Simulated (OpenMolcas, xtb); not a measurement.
SbH3O2 (SMILES [OH][SbH][OH]): methods side by side

SbH3O2 has 6 atoms, charge 0, and is taken as a singlet. As SMILES, `[OH][SbH][OH]`. Geometry: a GFN2-xTB relaxation, a rough one for these elements and not checked as a minimum. This is one conformer, not always the lowest.

Quantity: the HOMO–LUMO gap, in eV. The values are calculated.

```json
{"level": "GFN2-xTB", "kind": "semi-empirical", "program": "xtb", "value (eV)": "5.08"}
{"level": "GFN0-xTB", "kind": "semi-empirical", "program": "xtb", "value (eV)": "4.44"}
{"level": "GFN1-xTB", "kind": "semi-empirical", "program": "xtb", "value (eV)": "6.12"}
{"level": "HF/def2-SVP (core potential)", "kind": "Hartree–Fock", "program": "OpenMolcas", "value (eV)": "12.18", "CPU time": "5 s"}
{"level": "PBE/def2-SVP (core potential)", "kind": "GGA", "program": "OpenMolcas", "value (eV)": "4.10", "CPU time": "22 s"}
{"level": "M06-2X/def2-SVP (core potential)", "kind": "hybrid meta-GGA", "program": "OpenMolcas", "value (eV)": "8.40", "CPU time": "24 s"}
{"level": "PBE0/def2-SVP (core potential)", "kind": "global hybrid", "program": "OpenMolcas", "value (eV)": "6.24", "CPU time": "19 s"}
```

The values span 4.10 to 12.18 eV. Orbital gaps aren't excitation energies; they tend to grow with the share of exact exchange. Times are those of the runs behind each value, whatever else they computed, on shared processors: orders of magnitude only.

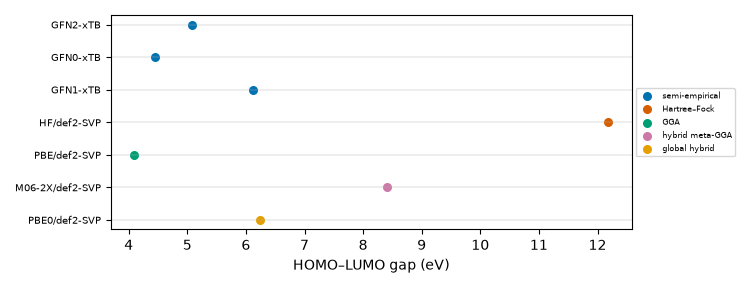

The values of the table, level by level.

Hardware used for the timed runs behind this: one thread of Arm Neoverse V1. The hosts were shared with other jobs.
